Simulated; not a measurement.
Input file:

```
crystal:
  periodic: [false, false, false]
  atoms:
    - {symbol: Si, position_ang: [-0.326323, 0.061499, -0.417623]}
    - {symbol: Si, position_ang: [-0.611207, -0.330590, 2.056333]}
    - {symbol: Si, position_ang: [1.658491, -0.745070, -1.483787]}
    - {symbol: Si, position_ang: [-2.084523, -1.492038, -0.582352]}
    - {symbol: C, position_ang: [-0.931230, 1.825102, -0.659468]}
    - {symbol: H, position_ang: [2.178028, 1.256065, 0.214734]}
    - {symbol: F, position_ang: [2.282958, 0.980969, -1.205282]}
    - {symbol: H, position_ang: [0.696702, 0.406394, 1.044842]}
    - {symbol: O, position_ang: [1.868108, 1.276265, 1.187172]}
    - {symbol: H, position_ang: [0.353642, 0.000110, 3.138150]}
    - {symbol: H, position_ang: [-1.859027, 0.440632, 2.262294]}
    - {symbol: H, position_ang: [-0.837120, -1.795723, 2.062065]}
    - {symbol: H, position_ang: [0.991422, -2.124931, -1.609387]}
    - {symbol: H, position_ang: [2.767694, -1.206464, -0.592723]}
    - {symbol: H, position_ang: [1.822069, -0.489783, -2.940521]}
    - {symbol: H, position_ang: [-3.214066, -1.196742, 0.342195]}
    - {symbol: H, position_ang: [-2.575933, -1.367721, -1.982783]}
    - {symbol: H, position_ang: [-1.588276, -2.865976, -0.335141]}
    - {symbol: H, position_ang: [-1.787788, 2.073330, -0.030636]}
    - {symbol: H, position_ang: [-1.225180, 1.941500, -1.706224]}
    - {symbol: H, position_ang: [-0.121759, 2.530335, -0.464115]}
    - {symbol: H, position_ang: [2.543418, 0.822839, 1.702257]}
basis:
  gaussian: {orbitals: def2-TZVPP}
hamiltonian: {xc: pbe0, dispersion: d4}
output: {orbitals: {seedname: orbitals}}
```

Run with:

```sh
dft run in.yaml --threads 4 --pin off --events-out ev --progress --plain --max-ram 46080MiB --backend cuda --devices 0, --max-vram 37GiB
```

A transition-state structure; geometry: PBE0-D4/def2-TZVP.

These are results of an electronic-structure code, RKS PBE0-D4/def2-TZVPP, not measurements.

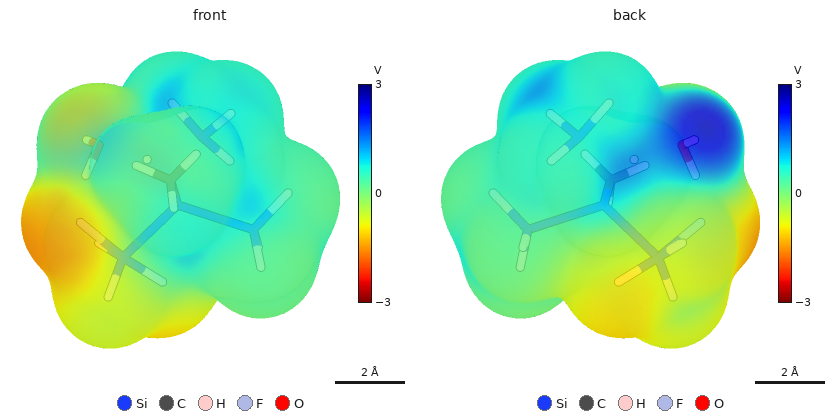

CH$_{9}$FSi$_{3}$···H$_{3}$Si···H$_{2}$O···H. The electrostatic potential painted on the density surface at 0.001 e/bohr³, seen from the front and from behind; red is negative and blue positive.

Q: Describe the electrostatic potential map.

A: The most negative region (about −1.5 V) lies over F7, the most positive (about +2.3 V) over H22.

Time and hardware: the PBE0-D4/def2-TZVPP run behind this (22 atoms in its input) took 4.2 s of wall time on one NVIDIA H100 GPU, with 4 threads of AMD EPYC 7R13. The host and GPU were shared with other jobs. The program was a development build.
